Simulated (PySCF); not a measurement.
# H₈OSeSi₃: core binding energies at several levels of theory, part 3 of 4

PySCF 2.14.0. Atoms count from 0. Earlier steps stand in the parts before.

### Step 7. X-ray photoelectron lines: HF, X2C

Job settings and geometry (Å):

```
{"job": {"kind": "xps", "xc": "HF"}, "charge": 0, "multiplicity": 1}
Si    -2.023330     0.785296    -0.147683
O     -1.110426    -0.592590    -0.353737
Si    -0.127053    -1.686170     0.402177
Se     1.520589    -0.622360     1.569760
Si     2.148738     0.679710    -0.205049
H     -2.052069     1.515391    -1.445521
H     -3.412023     0.406989     0.246711
H     -1.423980     1.649596     0.911304
H      0.457708    -2.545753    -0.660606
H     -0.872630    -2.496361     1.407127
H      3.494229     1.226847     0.128673
H      1.193048     1.807116    -0.415531
H      2.213912    -0.144667    -1.447827
```

Level: delta-SCF UKS HF, pcX-2 on the ionised atom, pcseg-1 elsewhere, spin-free X2C.

Output:

```text
ground state, core basis on atom 0 (Si), 177 functions
  cycle   1  E = -3369.63737986  |g| = 5.81e-01
  cycle   2  E = -3369.71807027  |g| = 3.26e-01
  cycle   3  E = -3369.73991791  |g| = 6.93e-02
  cycle   4  E = -3369.74153613  |g| = 1.74e-02
  cycle   5  E = -3369.74166032  |g| = 3.28e-03
  cycle   6  E = -3369.74166782  |g| = 9.54e-04
  cycle   7  E = -3369.74166871  |g| = 2.81e-04
  E(ground) = -3369.74166871 Eh
hole in Si 1s of atom 0
  cycle   1  E = -3300.76863460  |g| = 4.31e+00
  cycle   2  E = -3301.71664286  |g| = 9.87e-01
  cycle   3  E = -3301.80375712  |g| = 8.75e-02
  cycle   4  E = -3301.80546528  |g| = 3.50e-02
  cycle   5  E = -3301.80593004  |g| = 7.53e-03
  cycle   6  E = -3301.80597094  |g| = 2.84e-03
  cycle   7  E = -3301.80598442  |g| = 1.49e-03
  cycle   8  E = -3301.80599049  |g| = 5.37e-04
  cycle   9  E = -3301.80599128  |g| = 1.97e-04
  E(ion) = -3301.80599128 Eh   <S^2> = 0.7543   hole on atom = 1.000   binding energy = 1848.624 eV
hole in Si 2p of atom 0
  cycle   1  E = -3365.48417128  |g| = 1.20e+00
  cycle   2  E = -3365.76999050  |g| = 3.76e-01
  cycle   3  E = -3365.79310981  |g| = 3.47e-02
  cycle   4  E = -3365.79354162  |g| = 1.87e-02
  cycle   5  E = -3365.79370783  |g| = 6.25e-03
  cycle   6  E = -3365.79375218  |g| = 3.07e-03
  cycle   7  E = -3365.79377064  |g| = 1.22e-03
  cycle   8  E = -3365.79377402  |g| = 3.82e-04
  E(ion) = -3365.79377402 Eh   <S^2> = 0.7565   hole on atom = 1.002   binding energy = 107.428 eV
  2p3/2 = 107.216 eV   2p1/2 = 107.811 eV
ground state, core basis on atom 1 (O), 166 functions
  cycle   1  E = -3369.70542627  |g| = 4.03e-02
  cycle   2  E = -3369.70559799  |g| = 1.16e-02
  cycle   3  E = -3369.70561788  |g| = 6.33e-03
  cycle   4  E = -3369.70562465  |g| = 5.55e-04
  cycle   5  E = -3369.70562484  |g| = 2.04e-04
  E(ground) = -3369.70562484 Eh
hole in O 1s of atom 1
  cycle   1  E = -3349.12906989  |g| = 2.21e+00
  cycle   2  E = -3349.65894938  |g| = 1.18e+00
  cycle   3  E = -3349.95807923  |g| = 1.00e-01
  cycle   4  E = -3349.96098672  |g| = 1.93e-02
  cycle   5  E = -3349.96130989  |g| = 9.29e-03
  cycle   6  E = -3349.96139988  |g| = 2.94e-03
  cycle   7  E = -3349.96140945  |g| = 7.48e-04
  cycle   8  E = -3349.96141017  |g| = 2.61e-04
  E(ion) = -3349.96141017 Eh   <S^2> = 0.7678   hole on atom = 1.000   binding energy = 537.267 eV
ground state, core basis on atom 2 (Si), 177 functions
  cycle   1  E = -3369.74262693  |g| = 8.91e-02
  cycle   2  E = -3369.74309680  |g| = 3.78e-02
  cycle   3  E = -3369.74332038  |g| = 1.17e-02
  cycle   4  E = -3369.74334661  |g| = 9.84e-04
  cycle   5  E = -3369.74334706  |g| = 3.67e-04
  E(ground) = -3369.74334706 Eh
hole in Si 1s of atom 2
  cycle   1  E = -3300.74540395  |g| = 4.32e+00
  cycle   2  E = -3301.65142063  |g| = 1.05e+00
  cycle   3  E = -3301.78871262  |g| = 1.53e-01
  cycle   4  E = -3301.79919802  |g| = 4.63e-02
  cycle   5  E = -3301.80041777  |g| = 9.18e-03
  cycle   6  E = -3301.80051014  |g| = 4.91e-03
  cycle   7  E = -3301.80054545  |g| = 2.01e-03
  cycle   8  E = -3301.80055713  |g| = 8.43e-04
  cycle   9  E = -3301.80055938  |g| = 4.57e-04
  E(ion) = -3301.80055938 Eh   <S^2> = 0.7549   hole on atom = 1.000   binding energy = 1848.817 eV
hole in Si 2p of atom 2
  cycle   1  E = -3365.46442152  |g| = 1.21e+00
  cycle   2  E = -3365.72983997  |g| = 4.58e-01
  cycle   3  E = -3365.78834607  |g| = 6.34e-02
  cycle   4  E = -3365.79069054  |g| = 2.07e-02
  cycle   5  E = -3365.79106245  |g| = 7.86e-03
  cycle   6  E = -3365.79114972  |g| = 4.61e-03
  cycle   7  E = -3365.79119085  |g| = 1.86e-03
  cycle   8  E = -3365.79119967  |g| = 7.26e-04
  cycle   9  E = -3365.79120107  |g| = 3.08e-04
  E(ion) = -3365.79120107 Eh   <S^2> = 0.7601   hole on atom = 1.002   binding energy = 107.543 eV
  2p3/2 = 107.361 eV   2p1/2 = 107.957 eV
ground state, core basis on atom 4 (Si), 177 functions
  cycle   1  E = -3369.73354881  |g| = 7.29e-02
  cycle   2  E = -3369.73375436  |g| = 7.32e-03
  cycle   3  E = -3369.73376627  |g| = 2.53e-03
  cycle   4  E = -3369.73376802  |g| = 9.68e-04
  cycle   5  E = -3369.73376839  |g| = 3.18e-04
  E(ground) = -3369.73376839 Eh
hole in Si 1s of atom 4
  cycle   1  E = -3300.75951489  |g| = 4.32e+00
  cycle   2  E = -3301.68472570  |g| = 1.04e+00
  cycle   3  E = -3301.81372910  |g| = 1.24e-01
  cycle   4  E = -3301.82067606  |g| = 3.49e-02
  cycle   5  E = -3301.82146974  |g| = 6.93e-03
  cycle   6  E = -3301.82155344  |g| = 3.87e-03
  cycle   7  E = -3301.82157662  |g| = 2.20e-03
  cycle   8  E = -3301.82159055  |g| = 1.02e-03
  cycle   9  E = -3301.82159459  |g| = 4.95e-04
  E(ion) = -3301.82159459 Eh   <S^2> = 0.7558   hole on atom = 1.000   binding energy = 1847.984 eV
hole in Si 2p of atom 4
  cycle   1  E = -3365.47313862  |g| = 1.20e+00
  cycle   2  E = -3365.75120488  |g| = 4.38e-01
  cycle   3  E = -3365.80133556  |g| = 4.91e-02
  cycle   4  E = -3365.80301478  |g| = 1.89e-02
  cycle   5  E = -3365.80339219  |g| = 7.85e-03
  cycle   6  E = -3365.80355138  |g| = 4.92e-03
  cycle   7  E = -3365.80361343  |g| = 2.73e-03
  cycle   8  E = -3365.80364278  |g| = 1.15e-03
  cycle   9  E = -3365.80364838  |g| = 3.91e-04
  E(ion) = -3365.80364838 Eh   <S^2> = 0.7705   hole on atom = 1.002   binding energy = 106.944 eV
  2p3/2 = 106.732 eV   2p1/2 = 107.326 eV
```

It took 68 s on 1 thread of Arm Neoverse V1, shared host; peak memory 0.71 GiB.

Binding energies by hole, beside the orbital energy of the ground state; the difference holds orbital relaxation and, for a density functional, its self-interaction error:

```csv
hole,stands for,environment,ΔSCF (eV; 2p as the shell's mean),−ε (eV),⟨S²⟩
Si1s on Si0,Si0,"silicon bonded to O, 3 H",1848.62,1876.8,0.754
Si2p on Si0,Si0,"silicon bonded to O, 3 H",107.41,115.8,0.756
O1s on O1,O1,oxygen bonded to 2 Si,537.27,559.9,0.768
Si1s on Si2,Si2,"silicon bonded to O, Se, 2 H",1848.82,1877.5,0.755
Si2p on Si2,Si2,"silicon bonded to O, Se, 2 H",107.56,116.4,0.760
Si1s on Si4,Si4,"silicon bonded to Se, 3 H",1847.98,1876.9,0.756
Si2p on Si4,Si4,"silicon bonded to Se, 3 H",106.93,115.9,0.771
```

With the spin-orbit splitting: Si0 2p3/2 107.22, 2p1/2 107.81 eV; Si2 2p3/2 107.36, 2p1/2 107.96 eV; Si4 2p3/2 106.73, 2p1/2 107.33 eV. The table gives each 2p level as the mean over the whole 2p shell (two parts 2p3/2, one part 2p1/2), which differs a little from the single hole in the log.

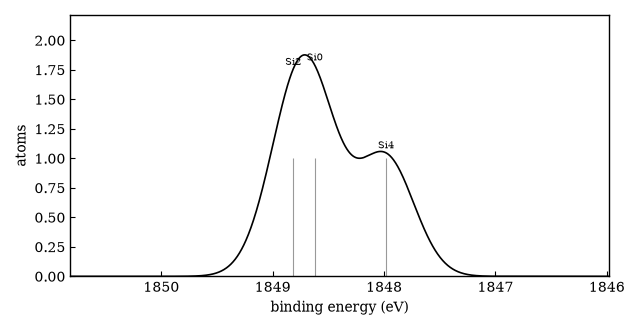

The Si1s photoelectron lines, weighted by the number of atoms. Lines are broadened to a width of 0.60 eV (Gaussian).

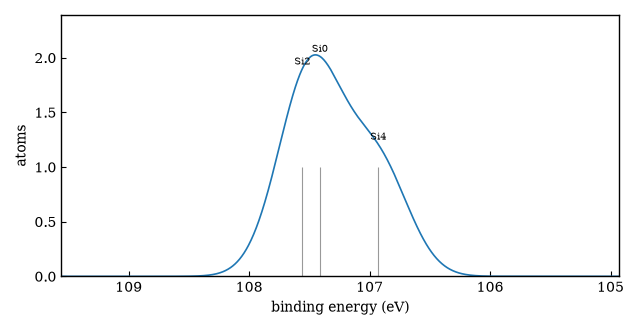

The Si2p photoelectron lines, weighted by the number of atoms. Lines are broadened to a width of 0.60 eV (Gaussian).

### Step 8. Core holes by ΔSCF: SCAN, X2C

The job, as its differences from that of step 7:

```diff
@@ -1,2 +1,2 @@
-{"job": {"kind": "xps", "xc": "HF"}, "charge": 0, "multiplicity": 1}
+{"job": {"kind": "xps", "basis": "pcX-1"}, "charge": 0, "multiplicity": 1}
 Si    -2.023330     0.785296    -0.147683
```

With the program's defaults for keys left out, this is: delta-SCF UKS SCAN, pcX-1 on the ionised atom, pcseg-1 elsewhere, spin-free X2C.

Output:

```text
ground state, core basis on atom 0 (Si), 157 functions
  cycle   1  E = -3373.66979189  |g| = 7.36e-01
  cycle   2  E = -3373.31216568  |g| = 1.52e+00
  cycle   3  E = -3373.77276135  |g| = 1.60e-01
  cycle   4  E = -3373.77819376  |g| = 7.66e-02
  cycle   5  E = -3373.78024543  |g| = 1.11e-02
  cycle   6  E = -3373.78028511  |g| = 2.82e-03
  cycle   7  E = -3373.78028726  |g| = 6.23e-04
  cycle   8  E = -3373.78028711  |g| = 1.47e-04
  E(ground) = -3373.84650888 Eh
hole in Si 1s of atom 0
  cycle   1  E = -3304.82206705  |g| = 4.35e+00
  cycle   2  E = -3303.69584142  |g| = 2.34e+00
  cycle   3  E = -3300.54839627  |g| = 2.47e+00
  cycle   4  E = -3305.63893504  |g| = 6.88e-01
  cycle   5  E = -3305.75957460  |g| = 5.26e-01
  cycle   6  E = -3305.86571064  |g| = 7.41e-02
  cycle   7  E = -3305.86939811  |g| = 3.06e-02
  cycle   8  E = -3305.86991535  |g| = 9.42e-03
  cycle   9  E = -3305.86997544  |g| = 3.07e-03
  cycle  10  E = -3305.86998305  |g| = 7.86e-04
  cycle  11  E = -3305.86998285  |g| = 1.20e-04
  E(ion) = -3305.94487259 Eh   <S^2> = 0.7521   hole on atom = 1.000   binding energy = 1847.698 eV
hole in Si 2p of atom 0
  cycle   1  E = -3369.47950066  |g| = 1.22e+00
  cycle   2  E = -3368.16219165  |g| = 1.44e+00
  cycle   3  E = -3369.41803939  |g| = 7.42e-01
  cycle   4  E = -3369.75975747  |g| = 2.26e-01
  cycle   5  E = -3369.77821470  |g| = 2.00e-01
  cycle   6  E = -3369.79395939  |g| = 3.43e-02
  cycle   7  E = -3369.79464365  |g| = 1.27e-02
  cycle   8  E = -3369.79475306  |g| = 3.71e-03
  cycle   9  E = -3369.79476558  |g| = 7.46e-04
  cycle  10  E = -3369.79476824  |g| = 2.20e-04
  E(ion) = -3369.87202098 Eh   <S^2> = 0.7512   hole on atom = 1.003   binding energy = 108.151 eV
  2p3/2 = 107.890 eV   2p1/2 = 108.514 eV
ground state, core basis on atom 1 (O), 145 functions
  cycle   1  E = -3373.68401344  |g| = 4.20e-02
  cycle   2  E = -3373.68369465  |g| = 5.74e-02
  cycle   3  E = -3373.68432511  |g| = 1.68e-02
  cycle   4  E = -3373.68438123  |g| = 3.11e-03
  cycle   5  E = -3373.68438527  |g| = 5.71e-04
  cycle   6  E = -3373.68438338  |g| = 2.05e-04
  E(ground) = -3373.78948741 Eh
hole in O 1s of atom 1
  cycle   1  E = -3353.07814886  |g| = 2.23e+00
  cycle   2  E = -3352.20323805  |g| = 2.32e+00
  cycle   3  E = -3353.72679331  |g| = 5.70e-01
  cycle   4  E = -3353.77774106  |g| = 4.13e-01
  cycle   5  E = -3353.90559589  |g| = 7.52e-02
  cycle   6  E = -3353.90885329  |g| = 1.27e-02
  cycle   7  E = -3353.90894991  |g| = 4.97e-03
  cycle   8  E = -3353.90896484  |g| = 1.35e-03
  cycle   9  E = -3353.90896728  |g| = 5.99e-04
  cycle  10  E = -3353.90896855  |g| = 1.53e-04
  E(ion) = -3354.01454727 Eh   <S^2> = 0.7614   hole on atom = 1.000   binding energy = 538.104 eV
ground state, core basis on atom 2 (Si), 157 functions
  cycle   1  E = -3373.77977958  |g| = 1.86e-01
  cycle   2  E = -3373.77935829  |g| = 6.94e-02
  cycle   3  E = -3373.77852667  |g| = 9.06e-02
  cycle   4  E = -3373.78008023  |g| = 1.09e-02
  cycle   5  E = -3373.78010126  |g| = 1.78e-03
  cycle   6  E = -3373.78010020  |g| = 2.32e-04
  E(ground) = -3373.84593444 Eh
hole in Si 1s of atom 2
  cycle   1  E = -3304.80218235  |g| = 4.35e+00
  cycle   2  E = -3304.12620883  |g| = 2.39e+00
  cycle   3  E = -3304.80036496  |g| = 1.18e+00
  cycle   4  E = -3305.75088452  |g| = 4.36e-01
  cycle   5  E = -3305.81282331  |g| = 3.47e-01
  cycle   6  E = -3305.86143662  |g| = 8.96e-02
  cycle   7  E = -3305.86493263  |g| = 2.07e-02
  cycle   8  E = -3305.86524386  |g| = 6.42e-03
  cycle   9  E = -3305.86527395  |g| = 1.47e-03
  cycle  10  E = -3305.86527601  |g| = 5.60e-04
  cycle  11  E = -3305.86527515  |g| = 2.64e-04
  E(ion) = -3305.94012980 Eh   <S^2> = 0.7527   hole on atom = 1.000   binding energy = 1847.811 eV
hole in Si 2p of atom 2
  cycle   1  E = -3369.46155991  |g| = 1.23e+00
  cycle   2  E = -3368.82766538  |g| = 1.40e+00
  cycle   3  E = -3369.60748679  |g| = 4.87e-01
  cycle   4  E = -3369.77682626  |g| = 1.58e-01
  cycle   5  E = -3369.78549973  |g| = 1.21e-01
  cycle   6  E = -3369.79172093  |g| = 2.61e-02
  cycle   7  E = -3369.79203949  |g| = 5.83e-03
  cycle   8  E = -3369.79206364  |g| = 2.08e-03
  cycle   9  E = -3369.79206443  |g| = 4.84e-04
  E(ion) = -3369.86966217 Eh   <S^2> = 0.7518   hole on atom = 1.003   binding energy = 108.200 eV
  2p3/2 = 107.947 eV   2p1/2 = 108.571 eV
ground state, core basis on atom 4 (Si), 157 functions
  cycle   1  E = -3373.77677029  |g| = 1.84e-01
  cycle   2  E = -3373.77669757  |g| = 4.73e-02
  cycle   3  E = -3373.77661110  |g| = 4.30e-02
  cycle   4  E = -3373.77724957  |g| = 8.24e-03
  cycle   5  E = -3373.77726411  |g| = 1.70e-03
  cycle   6  E = -3373.77726009  |g| = 4.11e-04
  E(ground) = -3373.84322989 Eh
hole in Si 1s of atom 4
  cycle   1  E = -3304.82334300  |g| = 4.35e+00
  cycle   2  E = -3304.61547331  |g| = 2.21e+00
  cycle   3  E = -3305.19976393  |g| = 9.33e-01
  cycle   4  E = -3305.77566537  |g| = 3.88e-01
  cycle   5  E = -3305.88249699  |g| = 1.11e-01
  cycle   6  E = -3305.88852662  |g| = 6.93e-02
  cycle   7  E = -3305.89090339  |g| = 2.54e-02
  cycle   8  E = -3305.89116533  |g| = 6.05e-03
  cycle   9  E = -3305.89118458  |g| = 1.47e-03
  cycle  10  E = -3305.89118539  |g| = 5.70e-04
  cycle  11  E = -3305.89118368  |g| = 2.60e-04
  E(ion) = -3305.96590607 Eh   <S^2> = 0.7527   hole on atom = 1.000   binding energy = 1847.036 eV
hole in Si 2p of atom 4
  cycle   1  E = -3369.47962404  |g| = 1.23e+00
  cycle   2  E = -3369.11978002  |g| = 1.23e+00
  cycle   3  E = -3369.69128218  |g| = 3.86e-01
  cycle   4  E = -3369.80198207  |g| = 1.20e-01
  cycle   5  E = -3369.81100975  |g| = 5.09e-02
  cycle   6  E = -3369.81242096  |g| = 2.18e-02
  cycle   7  E = -3369.81261084  |g| = 5.64e-03
  cycle   8  E = -3369.81262497  |g| = 1.76e-03
  cycle   9  E = -3369.81262737  |g| = 4.60e-04
  E(ion) = -3369.89017681 Eh   <S^2> = 0.7532   hole on atom = 1.002   binding energy = 107.568 eV
  2p3/2 = 107.317 eV   2p1/2 = 107.940 eV
```

It took 47 s on 1 thread of Arm Neoverse V1, shared host; peak memory 0.53 GiB.

The holes in one table. −ε is the ground-state orbital energy:

```csv
hole,stands for,environment,ΔSCF (eV; 2p as the shell's mean),−ε (eV),⟨S²⟩
Si1s on Si0,Si0,"silicon bonded to O, 3 H",1847.70,1794.3,0.752
Si2p on Si0,Si0,"silicon bonded to O, 3 H",108.10,97.0,0.751
O1s on O1,O1,oxygen bonded to 2 Si,538.10,516.7,0.761
Si1s on Si2,Si2,"silicon bonded to O, Se, 2 H",1847.81,1794.8,0.753
Si2p on Si2,Si2,"silicon bonded to O, Se, 2 H",108.16,97.5,0.752
Si1s on Si4,Si4,"silicon bonded to Se, 3 H",1847.04,1794.1,0.753
Si2p on Si4,Si4,"silicon bonded to Se, 3 H",107.52,97.0,0.753
```

With the spin-orbit splitting: Si0 2p3/2 107.89, 2p1/2 108.51 eV; Si2 2p3/2 107.95, 2p1/2 108.57 eV; Si4 2p3/2 107.32, 2p1/2 107.94 eV. The table gives each 2p level as the mean over the whole 2p shell (two parts 2p3/2, one part 2p1/2), which differs a little from the single hole in the log.

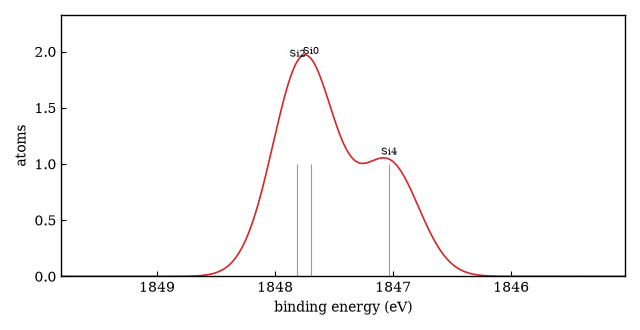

The Si1s photoelectron lines, weighted by the number of atoms. Lines are broadened to a width of 0.60 eV (Gaussian).

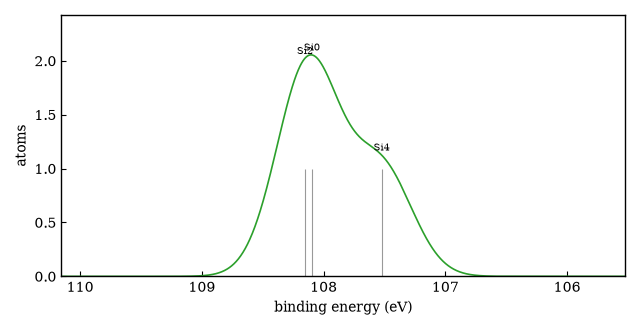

The Si2p photoelectron lines, weighted by the number of atoms. Lines are broadened to a width of 0.60 eV (Gaussian).

[end of part 3 of 4]
